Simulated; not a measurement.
## How methods differ on AlBH2OF2 (SMILES O[B](F)[AlH][F])

AlBH2OF2 has 7 atoms, charge 0, and is taken as a singlet. As SMILES, `O[B](F)[AlH][F]`. The shape was relaxed beforehand at r2SCAN/def2-SVP. This is one conformer, not always the lowest.

Quantity: the adiabatic ionisation energy (to the doublet cation, shapes relaxed at r2SCAN/def2-SVP, no zero-point term), in eV. The values are calculated.

```
             level                    kind  program  value (eV)  less CCSD(T)/def2-SVP  CPU time (all runs)
       HF/def2-SVP            Hartree–Fock  unnamed        8.79                  -0.52                1.8 s
    SVWN5/def2-SVP                     LDA  unnamed        9.28                  -0.03                2.4 s
      PBE/def2-SVP                     GGA  unnamed        9.18                  -0.13                4.4 s
   r2SCAN/def2-SVP                meta-GGA  unnamed        9.22                  -0.09                 12 s
    B3LYP/def2-SVP           global hybrid  unnamed        9.41                  +0.10                6.6 s
CAM-B3LYP/def2-SVP  range-separated hybrid  unnamed        9.48                  +0.17                8.1 s
   B2PLYP/def2-SVP           double hybrid  unnamed        9.33                  +0.02                 10 s
  RPA@PBE/def2-SVP                     RPA  unnamed        9.43                  +0.12                8.1 s
      MP2/def2-SVP     perturbation theory  unnamed        9.22                  -0.09                2.1 s
  CCSD(T)/def2-SVP   coupled cluster or CI  unnamed        9.31                   0.00                 33 s
```

Differences are taken from CCSD(T)/def2-SVP for orientation; it has basis-set and higher-order errors of its own. The values span 8.79 to 9.48 eV. In so small a basis fixed costs decide the times, and correlated methods can beat functionals. Times are those of the runs behind each value, whatever else they computed, on shared processors: orders of magnitude only.

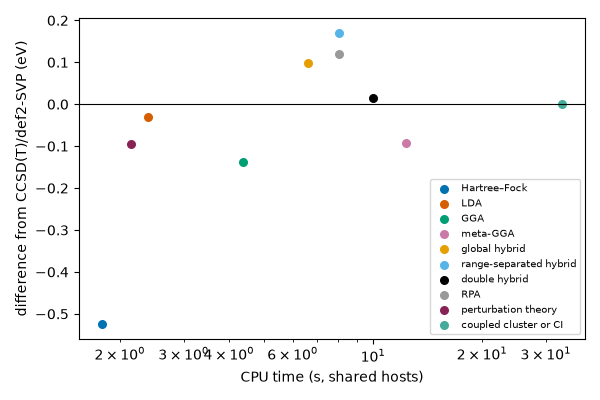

Difference from CCSD(T)/def2-SVP against processor time, one point a level.

Run times: 20 timed runs behind this (inputs of 7 atoms) needed 0.66 to 26 s of wall time each (median 3.1 s), on one thread of Arm Neoverse V1. Launch command of the longest: `dft run job.yaml --threads 1 --pin off --max-ram 3480MiB --events-out events.jsonl --progress --plain --runs-dir runs`. The hosts were shared, and the program was a development build.
